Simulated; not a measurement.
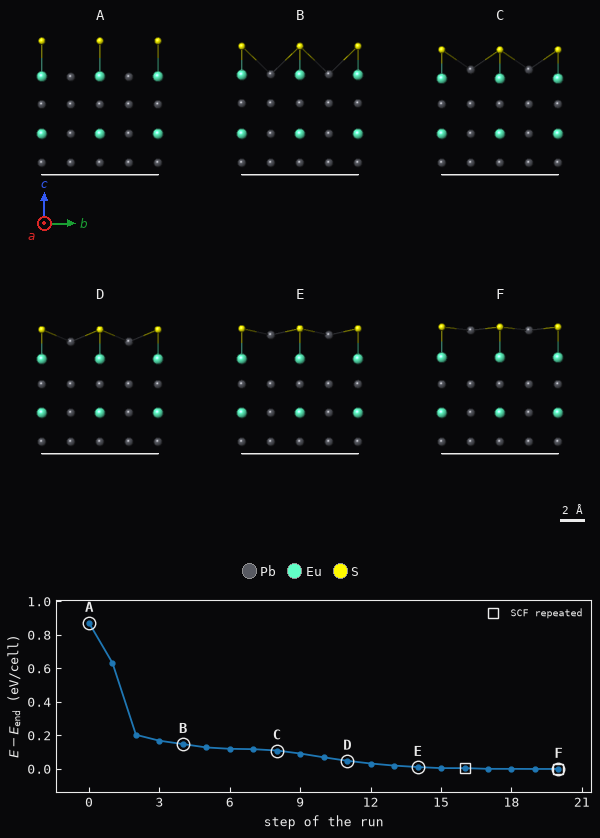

Frames of a constrained relaxation of a slab of composition Eu₂Pb₆S (cut from the Pm-3m phase), marked on the history of the run. A ball-and-stick model of the 1 × 2 repeat of the cell, outlined in the plane, without the vacuum, seen along the a axis.

The slab is the (1 0 0) face of EuPb3 with S on it. 4 atoms are held fixed.

Method: DFT PBE, scalar-relativistic, plane waves, PAW. Settings: plane-wave cutoff 420 eV; k-point mesh 6 × 6 × 1; occupations gaussian; smearing width 0.1 eV; collinear spin; dipole correction; atoms relaxed in a fixed cell; force threshold 0.03 eV/Å; at most 70 steps.

**What happens along the run?**

Over 18 accepted moves (20 points after the start) the energy falls by 0.872 eV per cell of the calculation. Largest force component: 1.4 eV/Å at the start, 0.027 eV/Å at the end. 2 steps only repeated the SCF at the same geometry. The largest move is that of a Pb atom, 2.20 Å along the normal (+c). Largest moves by element: Pb 2.20 Å, S 0.60 Å, Eu 0.18 Å. The cell doesn't change. Some distances before and after: Pb–S 4.678 → 3.526 Å, Eu–S 3.040 → 2.616 Å, Eu–Pb 3.451 → 3.377 Å. The run took 15 min on 4 threads of Intel(R) Xeon(R) Platinum 8259CL CPU @ 2.50GHz (Skylake/Cascade Lake) (shared host), peak memory 2.1 GiB. From step 0 to 4: the S atom moves most (0.46 Å), energy −0.723 eV per cell of the calculation. From step 4 to 8: a Pb atom moves most (0.39 Å), energy −38.5 meV per cell of the calculation. From step 8 to 11: a Pb atom moves most (0.59 Å), energy −61.3 meV per cell of the calculation. From step 11 to 14: a Pb atom moves most (0.58 Å), energy −37.3 meV per cell of the calculation. From step 14 to 20: a Pb atom moves most (0.40 Å), energy −11.5 meV per cell of the calculation.

Limits of the set-up: the periodic images lie only 5.0 Å apart, so the values are limited by the cell's size; 4f states are treated without a Hubbard U.
